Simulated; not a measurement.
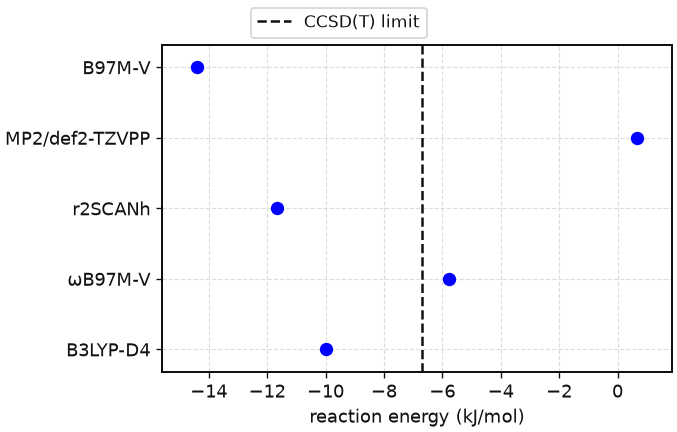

Electronic reaction energy of CH₅BrGe ([CH3][GeH2][Br]) + BH₃ (B) → BGeH₄Br ([BH2][GeH2][Br]) + CH₄ (C) (SMILES in brackets) at several levels (functionals in def2-TZVPP unless a basis is named), isolated molecules at PBE0-D4 triple-zeta geometries, minima by their frequencies, no zero-point or thermal terms. The line is frozen-core CCSD(T) at the basis limit (MP2 extrapolated from triple and quadruple zeta, plus CCSD(T) less MP2 in a smaller set). No dispersion term is added to r2SCANh. The distance of MP2/def2-TZVPP to the limit includes basis error.

### Which level comes closest to the line (CCSD(T) limit), and which misses most?

Closest ωB97M-V (−5.8 kJ/mol), against −6.7 kJ/mol; farthest B97M-V (−14.4 kJ/mol).

### What do zero-point energy and temperature add?

Zero-point change 3.8 kJ/mol; at 298.15 K and 1 bar the CCSD(T) limit plus thermal terms gives an enthalpy of reaction of −2.1 and a free energy of −3.4 kJ/mol (harmonic PBE0-D4 modes, ideal gas).

Note: no scalar relativity up to krypton; outer-core shells are correlated without core-valence functions, which makes the correlated values less sure.
